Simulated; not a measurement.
# Where in k electrons pass: W(110) / 2 x (2 Ta(110), 2 W(110)) / W(110)

Electrons pass W(110) / 2 x (2 Ta(110), 2 W(110)) / W(110) along the stacking direction (PBE). Each point is one wave vector in the plane, which is kept on the way through; one spin is counted, at 0.01 eV from the Fermi level. The mesh has 28 × 28 points. All parts share one lattice in the plane, so those that would have another are stretched or squeezed there. The atoms stand where they were built, without relaxation. Spin–orbit coupling is left out.

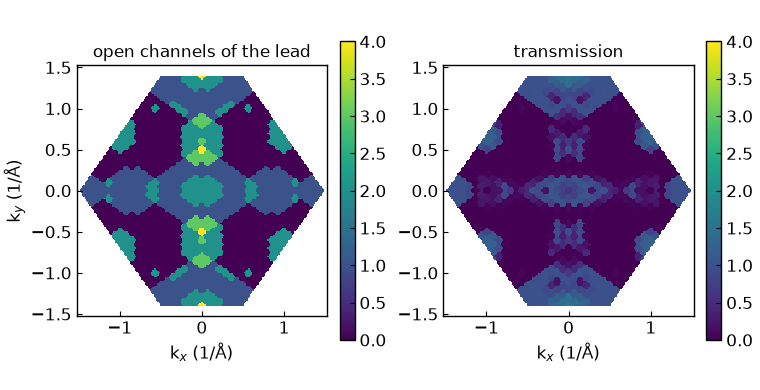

Averaged over the zone the lead offers 0.84 channels a cell and 0.33 passes, 40 %. Over 43 % of the zone the lead has no channel at this energy, so nothing can pass there.

Values given without a source come from calculations.

The run (SCF and transmission, PBE, Ta2W5, 14 atoms, k-mesh 14×14×1, cutoff 420 eV) took 5.1 min on 4 threads of Arm Neoverse V2, shared host.
